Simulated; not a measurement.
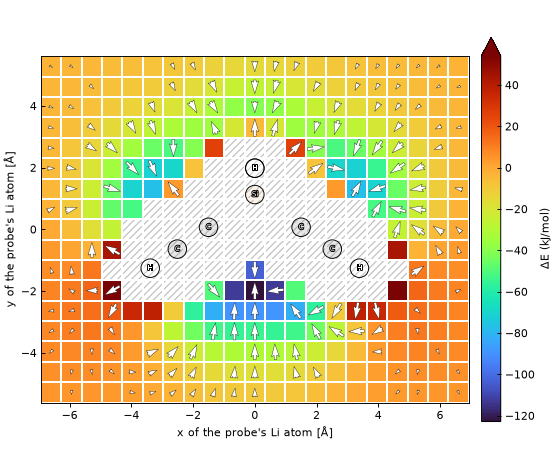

Energy landscape of C₄H₄Si with the probe Li+. 
- The probe is moved over the molecule's main plane.
- The first coordinate is: x of the probe's Li atom; the second: y of the probe's Li atom.
- Nothing is relaxed (molecule and probe rigid).
- The grid has 21 × 17 points; 153 points were computed and 130 follow by symmetry. At 74 points there is no value (left out of the scan, as a rule where atoms come close).
- All energies are given in kJ/mol relative to molecule and probe far apart, each relaxed in its own basis (no counterpoise correction).
- The restricted reference is unstable at some or all points, so the energies there are unreliable.
- Method: RHF-MP2, frozen core/def2-SVP.

Drawn: one coloured cell a grid point, arrows along the force (downhill), their lengths compressed, labelled circles for the molecule's atoms, projected on the plane, one colour for all values above the top of the scale, hatched blanks where no value was computed. 

Q: Describe this landscape.

A: The lowest grid point is at x of the probe's Li atom = 0.00 Å, y of the probe's Li atom = −1.98 Å [nearest 2 C at 2.54 Å], −123 kJ/mol from molecule and probe far apart, each relaxed in its own basis (no counterpoise correction). The highest grid point, x of the probe's Li atom = −4.62 Å, y of the probe's Li atom = −1.98 Å [nearest 1 H at 1.43 Å], lies 177 kJ/mol above the lowest.

The values on the grid:

```tsv
y of the probe's Li atom ↓, x of the probe's Li atom →	−6.60	−5.28	−3.96	−2.64	−1.32	0.00	1.32	2.64	3.96	5.28	6.60
4.62	−3	−6	−9	−13	−20	−27	−20	−13	−9	−6	−3
3.30	−4	−10	−21	−32	−35	−5	−35	−32	−21	−10	−4
1.98	−5	−19	−54	−69	–	–	–	−69	−54	−19	−5
0.66	−3	−24	−52	–	–	–	–	–	−52	−24	−3
−0.66	4	−2	–	–	–	–	–	–	–	−2	4
−1.98	9	16	–	–	−50	−123	−50	–	–	16	9
−3.30	8	11	5	−28	−53	−55	−53	−28	5	11	8
−4.62	6	7	3	−7	−15	−18	−15	−7	3	7	6
```

The table holds every second grid line.

Each point was launched as `dft run input.yaml --threads 1 --pin off --max-ram 2560MiB --backend cpu --events-out ev --progress --plain --runs-dir out`. Time for the 153 points that were run: 21 min on 1 thread of Arm Neoverse N1, on a shared host.
